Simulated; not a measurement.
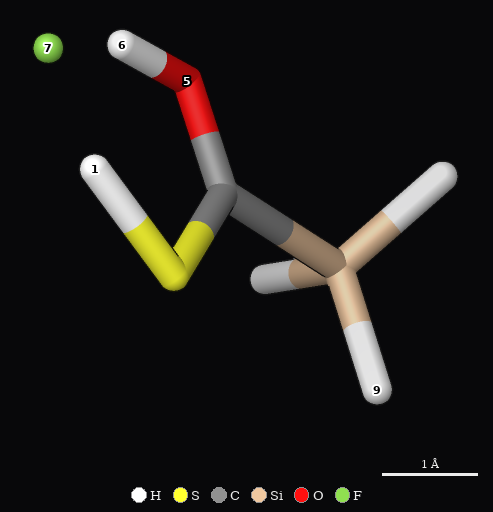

CH5FOSSi, before the constrained relaxation. The picture is a stick view, seen from a free direction.

The reaction that was planned forms O5–H6, H1–F7 and breaks H1–S2, H6–F7 (atoms numbered from 1 in input order).

The calculation used RKS PBE0-D4/def2-SVP.

The input:
```yaml
crystal:
  periodic: [false, false, false]
  atoms:
    - {symbol: H, position_ang: [1.461200, 1.258200, -1.345200]}
    - {symbol: S, position_ang: [1.682900, 0.043300, -0.551400]}
    - {symbol: C, position_ang: [0.072100, 0.028100, -0.053900]}
    - {symbol: Si, position_ang: [-0.581900, -1.335200, 1.133500]}
    - {symbol: O, position_ang: [-0.772600, 0.903600, -0.420100]}
    - {symbol: H, position_ang: [-0.348300, 1.644300, -1.074100]}
    - {symbol: F, position_ang: [0.651000, 2.264400, -1.814700]}
    - {symbol: H, position_ang: [-0.918500, -0.627600, 2.365300]}
    - {symbol: H, position_ang: [0.507800, -2.290300, 1.297000]}
    - {symbol: H, position_ang: [-1.753800, -1.888900, 0.463700]}
basis:
  gaussian: {orbitals: def2-SVP}
hamiltonian: {xc: pbe0, dispersion: d4}
relax: {f_tol: 0.04, max_steps: 150, escape_saddle: false, constraints: [{distance: [4, 5]}, {distance: [0, 6]}, {distance: [0, 1]}, {distance: [5, 6]}]}
```

Command:
```bash
dft run in.yaml --threads 4 --pin off --events-out ev --progress --plain --max-ram 9574MiB
```

Q: Where does the constrained relaxation end?

A: The atom that moves furthest after the best rigid fit is H10 (0.044 Å). Largest moves by element: H 0.044 Å, C 0.025 Å, Si 0.024 Å, F 0.021 Å, O 0.019 Å, S 0.017 Å. Among the contacts that change: Si4–H10 1.459 → 1.489 Å, S2–C3 1.686 → 1.691 Å. Among the angles between lasting bonds that change: C3–O5–H6 112.8° → 110.2°, C3–Si4–H9 106.2° → 108.7°. The energy falls by 4.51 kJ/mol in 3 geometry steps. The largest force component left free by the constraints goes from 0.55 to 0.021 eV/Å. The run took 8.5 s on 4 threads of Arm Neoverse V1 (shared host).

Step by step:

```
step  E − E(0), kJ/mol  largest force component, eV/Å
   0              0.00                         0.5511
   1             -4.14                         0.1913
   2             -4.48                         0.0751
   3             -4.51                         0.0214
```

Final geometry:

```xyz
10

H     1.4560    1.2668   -1.3519
S     1.6886    0.0482   -0.5670
C     0.0715    0.0457   -0.0714
Si   -0.5714   -1.3199    1.1182
O    -0.7807    0.9209   -0.4235
H    -0.3227    1.6442   -1.0743
F     0.6581    2.2809   -1.8254
H    -0.9371   -0.6412    2.3931
H     0.5097   -2.3203    1.3235
H    -1.7720   -1.9256    0.4787
```
